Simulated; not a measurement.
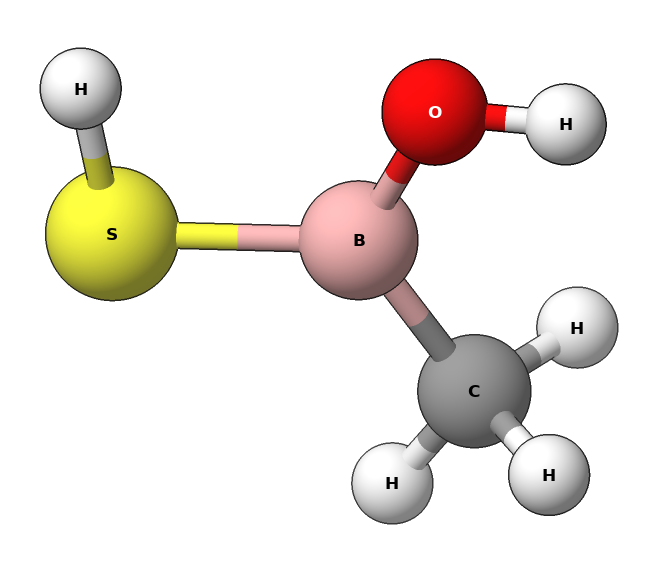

The picture shows a molecular structure as a ball-and-stick model. Every bond is drawn as one stick, whatever its order.

The computed structure is the end point of a PBE0-D4/def2-TZVP optimisation.

> Which formula does it have?

CH₅BOS, 9 atoms: 1 carbon, 5 hydrogen, 1 boron, 1 oxygen and 1 sulfur.

> Give the symmetry (Schoenflies symbol).

Cs.

> How many sets of symmetry-equivalent atoms are there?

8: 1 B, 1 O, 1 S, 1 H, 1 C, 1 H, 2 H, 1 H.

The parts below concern this one geometry. Atoms keep their numbers from picture to picture.

## Dipole moment

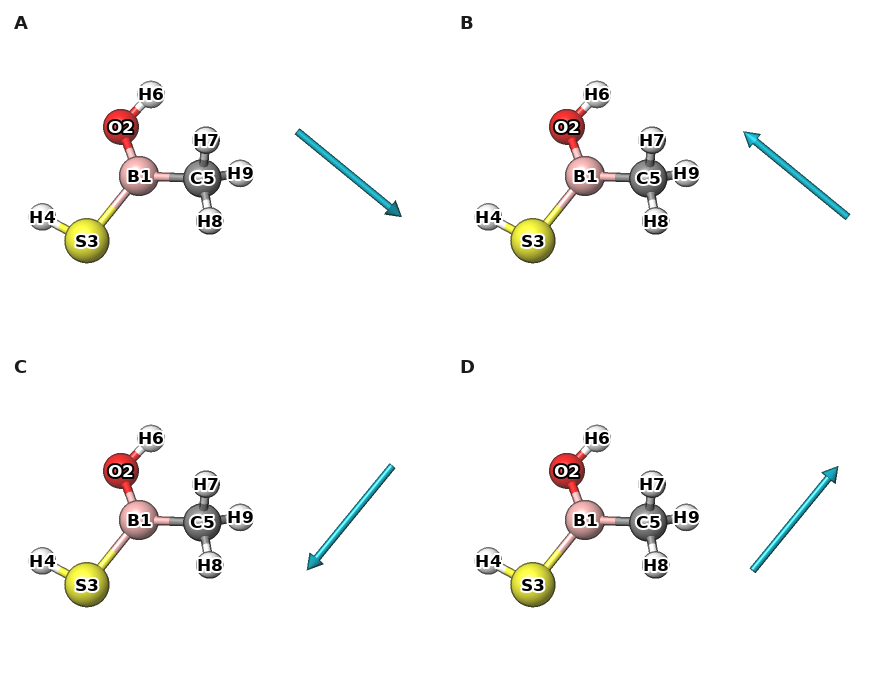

The same molecule four times, each with an arrow. Method: RKS PBE0-D4/def2-TZVP.

> Which arrow points along the dipole moment, from the negative to the positive end?

D. The dipole moment is 2.12 D; it points from the side of H4 to the side of H6, H7, H9 (the outermost atoms at the two ends).

## Electronic properties

Method: RKS PBE0-D4/def2-TZVPP.

Predict the main results.

- HOMO energy (Kohn–Sham orbital): −7.52 eV
- LUMO energy (Kohn–Sham orbital): 0.40 eV
- HOMO–LUMO gap: 7.92 eV
- dispersion correction: −12.9 kJ/mol

## Charges

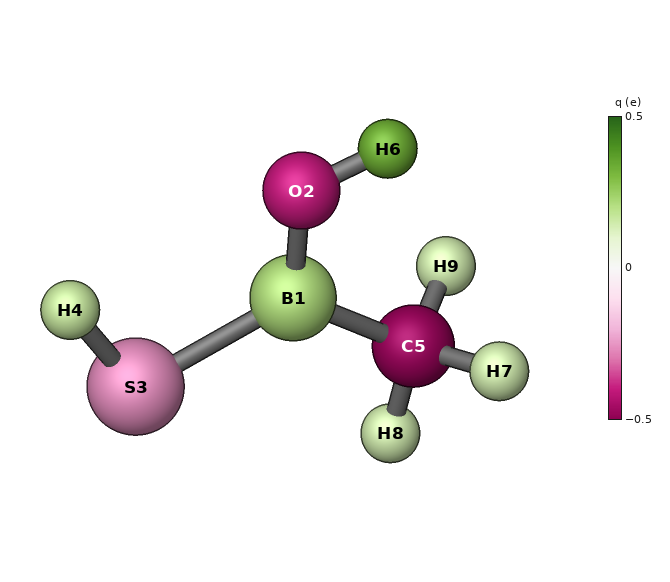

Atoms are coloured by their Mulliken charges. Properties computed with RKS PBE0-D4/def2-TZVP.

Give the Mulliken charges atom by atom.

```
atom  value (e)
  B1       0.21
  O2      −0.40
  S3      −0.26
  H4       0.16
  C5      −0.47
  H6       0.33
  H7       0.14
  H8       0.14
  H9       0.14
```

Mulliken values depend strongly on the basis set and can even reverse the polarity of a bond.

Wall time of the runs with 9 atoms in the input: PBE0-D4/def2-TZVPP, 1.2 s; PBE0-D4/def2-TZVP, 29 s; PBE0-D4/def2-TZVP vibrational analysis, 46 s. They ran on 4 threads (processor not recorded). This isn't a like-for-like benchmark. The program was a development build.
